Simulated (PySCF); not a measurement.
# C₆H₁₁F₃Si: a changed input and its effect

System: C₆H₁₁F₃Si, SMILES CC(C)(C)[SiH2]C(F)=C(F)F.
Method of run A: GIAO PBE0/pcSseg-1 NMR shielding, non-relativistic, gas phase (PySCF 2.14.0).

The geometry comes from this level: PBE0-D3(BJ)/def2-SVP. Text and figures count atoms from 1; the logs count them from 0 in places.

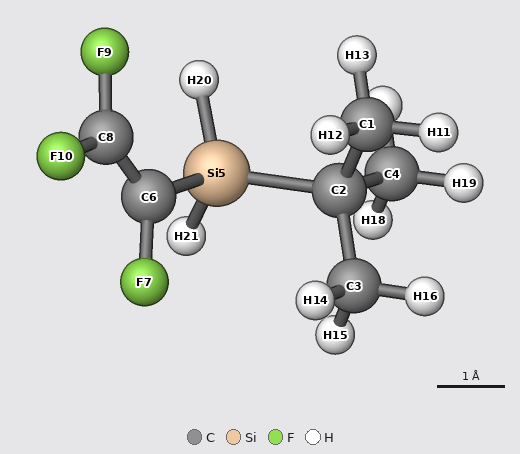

Figure 1. The structure as given in the input (ball-and-stick view, seen at a tilt; atoms are numbered from 1 in the order of the input). Bond lengths as drawn: C–C 1.34 to 1.53 Å, C–F 1.31 to 1.35 Å, C–H 1.10 Å, C–Si 1.88 to 1.90 Å and H–Si 1.49 Å.

## The input, run A
```
{"job": {"kind": "nmr", "xc": "PBE0", "basis": "pcSseg-1"}, "charge": 0, "multiplicity": 1}
C     -0.752056     0.884786     1.236543
C     -0.867232    -0.133088     0.098453
C     -1.192639     0.582698    -1.215565
C     -1.950956    -1.164895     0.421864
Si     0.793786    -1.042502    -0.074249
C      2.152368     0.180099    -0.525036
F      2.095386     0.717466    -1.762435
C      3.147458     0.602167     0.262319
F      3.323434     0.181377     1.490679
F      4.056063     1.473829    -0.083649
H     -1.708242     1.420964     1.368351
H      0.023500     1.640211     1.031822
H     -0.507705     0.403386     2.197330
H     -0.415262     1.311720    -1.490970
H     -1.295201    -0.126095    -2.052920
H     -2.148637     1.127909    -1.124671
H     -1.745018    -1.697978     1.364311
H     -2.052444    -1.917208    -0.376968
H     -2.930725    -0.667603     0.532529
H      1.177559    -1.700568     1.209088
H      0.727924    -2.054389    -1.172639
```

The first line tells a small driver script what to run in PySCF; the rest is the geometry in Å.

Launched with:
```bash
OMP_NUM_THREADS=1 python <driver script> task.json out
```

Hardware: 1 CPU thread, shared host.

## Output (run A)
```
coarse grid: 18224 points
cycle   1  E = -823.2933785325  dE =  1.146e+00  |g| = 7.977e-01  |ddm| = 3.987e+00
cycle   2  E = -823.1508269247  dE =  1.426e-01  |g| = 1.203e+00  |ddm| = 1.353e+00
cycle   3  E = -823.4136003912  dE = -2.628e-01  |g| = 1.166e-01  |ddm| = 8.922e-01
cycle   4  E = -823.4156450005  dE = -2.045e-03  |g| = 6.129e-02  |ddm| = 1.395e-01
cycle   5  E = -823.4163555445  dE = -7.105e-04  |g| = 1.463e-02  |ddm| = 5.695e-02
cycle   6  E = -823.4163923735  dE = -3.683e-05  |g| = 5.551e-03  |ddm| = 1.399e-02
cycle   7  E = -823.4163992278  dE = -6.854e-06  |g| = 9.210e-04  |ddm| = 4.652e-03
final grid: 173080 points
cycle   8  E = -823.4936253595  dE = -5.613e-05  |g| = 9.576e-03  |ddm| = 3.663e-02
cycle   9  E = -823.4936080282  dE =  1.733e-05  |g| = 1.315e-02  |ddm| = 1.913e-02
cycle  10  E = -823.4936476109  dE = -3.958e-05  |g| = 1.187e-03  |ddm| = 1.109e-02
cycle  11  E = -823.4936478677  dE = -2.568e-07  |g| = 3.657e-04  |ddm| = 1.128e-03
cycle  12  E = -823.4936478939  dE = -2.628e-08  |g| = 1.431e-04  |ddm| = 4.075e-04
cycle  13  E = -823.4936478984  dE = -4.508e-09  |g| = 3.650e-05  |ddm| = 1.424e-04
cycle  14  E = -823.4936478987  dE = -2.731e-10  |g| = 8.469e-06  |ddm| = 3.869e-05
converged SCF energy = -823.4936478987

GIAO shielding tensors (ppm)
atom      isotropic    diamagn.    paramagn.     s11        s22        s33       span
  0 C      156.525     248.983     -92.459    141.471    144.366    183.737     42.266
  1 C      166.330     248.974     -82.644    161.425    167.474    170.091      8.666
  2 C      156.502     248.705     -92.203    142.764    143.750    182.992     40.228
  3 C      156.440     246.912     -90.472    141.050    142.649    185.621     44.571
  4 Si     387.324     882.251    -494.927    352.095    363.589    446.287     94.192
  5 C       51.416     258.123    -206.707     14.774     54.042     85.433     70.659
  6 F      386.222     472.531     -86.309    291.816    394.669    472.179    180.363
  7 C       12.799     251.362    -238.563    -74.736     54.033     59.100    133.836
  8 F      290.001     474.479    -184.478    266.726    284.212    319.064     52.338
  9 F      257.621     468.005    -210.384    199.089    272.090    301.685    102.596
 10 H       30.369      31.432      -1.063     26.714     27.825     36.567      9.852
 11 H       29.969      32.349      -2.380     25.401     29.019     35.486     10.085
 12 H       30.242      31.855      -1.613     26.523     27.626     36.577     10.054
 13 H       29.864      31.778      -1.914     24.628     29.392     35.572     10.944
 14 H       30.152      31.331      -1.179     26.642     27.325     36.490      9.848
 15 H       30.416      31.235      -0.820     26.723     27.843     36.681      9.957
 16 H       30.199      30.293      -0.093     25.942     27.801     36.855     10.912
 17 H       30.140      30.222      -0.082     25.959     27.732     36.729     10.770
 18 H       30.285      30.124       0.162     26.606     27.660     36.590      9.984
 19 H       27.070      30.902      -3.831     23.525     26.118     31.567      8.043
 20 H       26.932      30.003      -3.071     23.366     25.462     31.967      8.602
```

For run B the input was changed thus:
```diff
-"xc": "PBE0"
+"xc": "B3LYP"
+"pop": false
```

Predict how the results change.

The total energies belong to different methods, so their difference says nothing on which is more stable or more accurate. The HOMO goes from −7.29 to −7.07 eV. The LUMO goes from −0.12 to −0.34 eV. Of all shieldings, the largest change is that of Si5, by −13.7 ppm. The functional changes from PBE0 to B3LYP. The SCF takes 15 iterations against 14.

## Output (run B)
```
coarse grid: 18224 points
cycle   1  E = -823.9881724081  dE =  1.098e+00  |g| = 8.643e-01  |ddm| = 3.997e+00
cycle   2  E = -823.7755141688  dE =  2.127e-01  |g| = 1.388e+00  |ddm| = 1.550e+00
cycle   3  E = -824.1267537615  dE = -3.512e-01  |g| = 1.472e-01  |ddm| = 1.055e+00
cycle   4  E = -824.1301868718  dE = -3.433e-03  |g| = 7.403e-02  |ddm| = 1.763e-01
cycle   5  E = -824.1311968442  dE = -1.010e-03  |g| = 1.938e-02  |ddm| = 6.868e-02
cycle   6  E = -824.1312645035  dE = -6.766e-05  |g| = 7.266e-03  |ddm| = 1.852e-02
cycle   7  E = -824.1312763714  dE = -1.187e-05  |g| = 1.378e-03  |ddm| = 6.254e-03
cycle   8  E = -824.1312766917  dE = -3.203e-07  |g| = 3.870e-04  |ddm| = 1.250e-03
final grid: 173080 points
cycle   9  E = -824.2153782688  dE = -4.998e-05  |g| = 8.137e-03  |ddm| = 3.406e-02
cycle  10  E = -824.2153639167  dE =  1.435e-05  |g| = 1.169e-02  |ddm| = 1.525e-02
cycle  11  E = -824.2153925798  dE = -2.866e-05  |g| = 1.016e-03  |ddm| = 9.308e-03
cycle  12  E = -824.2153927705  dE = -1.908e-07  |g| = 2.875e-04  |ddm| = 8.890e-04
cycle  13  E = -824.2153927860  dE = -1.545e-08  |g| = 1.297e-04  |ddm| = 3.285e-04
cycle  14  E = -824.2153927898  dE = -3.814e-09  |g| = 3.382e-05  |ddm| = 1.320e-04
cycle  15  E = -824.2153927900  dE = -2.353e-10  |g| = 8.124e-06  |ddm| = 3.401e-05
converged SCF energy = -824.2153927900

GIAO shielding tensors (ppm)
atom      isotropic    diamagn.    paramagn.     s11        s22        s33       span
  0 C      150.766     248.229     -97.463    135.231    138.174    178.894     43.663
  1 C      159.317     248.685     -89.368    154.690    160.404    162.857      8.167
  2 C      150.734     247.912     -97.178    136.486    137.603    178.112     41.626
  3 C      150.673     246.051     -95.378    134.885    136.317    180.818     45.933
  4 Si     373.652     882.321    -508.670    338.459    349.024    433.472     95.013
  5 C       43.768     258.268    -214.500      7.076     45.106     79.122     72.046
  6 F      381.890     473.477     -91.587    286.073    390.776    468.821    182.748
  7 C        5.364     251.290    -245.927    -83.282     46.418     52.954    136.236
  8 F      287.309     475.669    -188.361    262.857    281.613    317.456     54.600
  9 F      255.223     468.616    -213.393    199.581    267.521    298.566     98.985
 10 H       30.489      31.413      -0.924     27.053     28.049     36.365      9.312
 11 H       30.087      32.756      -2.669     25.712     29.217     35.331      9.619
 12 H       30.349      32.037      -1.688     26.799     27.860     36.388      9.589
 13 H       29.972      32.183      -2.211     24.943     29.577     35.397     10.453
 14 H       30.263      31.467      -1.204     26.923     27.558     36.309      9.386
 15 H       30.534      31.212      -0.678     27.060     28.061     36.482      9.422
 16 H       30.307      30.439      -0.132     26.263     27.990     36.666     10.403
 17 H       30.247      30.337      -0.090     26.281     27.918     36.542     10.261
 18 H       30.405      30.054       0.351     26.951     27.867     36.395      9.444
 19 H       27.293      31.316      -4.023     23.830     26.379     31.670      7.840
 20 H       27.156      30.388      -3.232     23.690     25.716     32.062      8.372
```

## The two runs side by side

```tsv
quantity	run A	run B
outcome	converged	converged
total energy (hartree)	−823.493648	−824.215393
HOMO (eV)	−7.29	−7.07
LUMO (eV)	−0.12	−0.34
dipole moment (D)	1.75	1.73
shielding of C1 (ppm)	156.5	150.8
shielding of C2 (ppm)	166.3	159.3
shielding of C3 (ppm)	156.5	150.7
shielding of C4 (ppm)	156.4	150.7
shielding of Si5 (ppm)	387.3	373.7
shielding of C6 (ppm)	51.4	43.8
shielding of C8 (ppm)	12.8	5.4
SCF iterations	14	15
basis functions	232	232
wall time (shared host)	53 s	51 s
```

Hardware for the timed runs behind this: one thread of Arm Neoverse V2. The machines were shared with other jobs.
